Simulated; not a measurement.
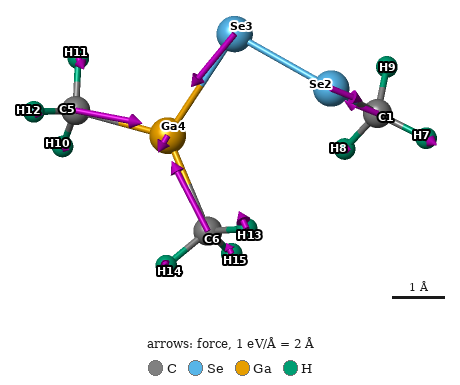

Starting geometry of C3H9GaSe2 with the computed forces as purple arrows. A ball-and-stick model, seen at a tilt.

The start comes from GFN2-xTB.

These are results of an electronic-structure code, RKS PBE0-D4/def2-TZVP, not measurements.

Input file:
```yaml
crystal:
  periodic: [false, false, false]
  atoms:
    - {symbol: C, position_ang: [-1.382780, -1.450460, 2.244610]}
    - {symbol: Se, position_ang: [0.532620, -1.100060, 2.514610]}
    - {symbol: Se, position_ang: [1.299440, -1.737440, 0.415220]}
    - {symbol: Ga, position_ang: [0.721900, 0.268590, -0.811620]}
    - {symbol: C, position_ang: [1.210620, 0.118100, -2.791180]}
    - {symbol: C, position_ang: [-0.161950, 1.818720, 0.194540]}
    - {symbol: H, position_ang: [-1.889390, -1.234520, 3.181100]}
    - {symbol: H, position_ang: [-1.755430, -0.801860, 1.451790]}
    - {symbol: H, position_ang: [-1.516200, -2.494480, 1.974880]}
    - {symbol: H, position_ang: [0.454630, 0.581850, -3.428360]}
    - {symbol: H, position_ang: [1.311980, -0.934450, -3.073380]}
    - {symbol: H, position_ang: [2.165010, 0.614160, -2.989470]}
    - {symbol: H, position_ang: [0.047550, 1.784130, 1.267080]}
    - {symbol: H, position_ang: [0.209140, 2.766670, -0.203910]}
    - {symbol: H, position_ang: [-1.247150, 1.801060, 0.054080]}
basis:
  gaussian: {orbitals: def2-TZVP}
hamiltonian: {xc: pbe0, dispersion: d4}
relax: {f_tol: 0.005, max_steps: 150}
```

Command:
```bash
dft run in.yaml --threads 2 --pin off --events-out ev --progress --plain --max-ram 32768MiB --backend cuda --devices 0, --max-vram 18GiB
```

Q: Is this structure relaxed? If not, where do the atoms go?

A: It isn't relaxed: the largest force vector, on C6, is 0.77 eV/Å. The final displacements have little in common with the starting forces (cosine between the two patterns 0.26). The energy falls by 13.2 kJ/mol in 19 accepted moves (20 points after the start). The largest force component goes from 0.69 to 0.0041 eV/Å. The line search rejected the trial step at point 10 of the run, counted from 0. The forces were under the threshold at step 14 (counted from 0), but the run went on from there. The atom that moves furthest after the best rigid fit is H15 (0.29 Å). Largest moves by element: H 0.29 Å, Se 0.17 Å, C 0.14 Å, Ga 0.05 Å. Near-neighbour distances that change, for instance: Ga4–C6 2.049 → 1.961 Å, Ga4–C5 2.045 → 1.968 Å, Se3–Ga4 2.421 → 2.355 Å, C1–Se2 1.966 → 1.945 Å. Among the angles between lasting bonds that change: C5–Ga4–C6 129.4° → 126.8°, Se2–Se3–Ga4 98.7° → 101.1°, Se3–Ga4–C5 111.9° → 113.9°. The run took about 400 s of wall time on a shared GPU.

Hardware used: one NVIDIA H100 GPU, with 2 threads (processor not recorded). The GPU was shared with other jobs. The program was a development build.
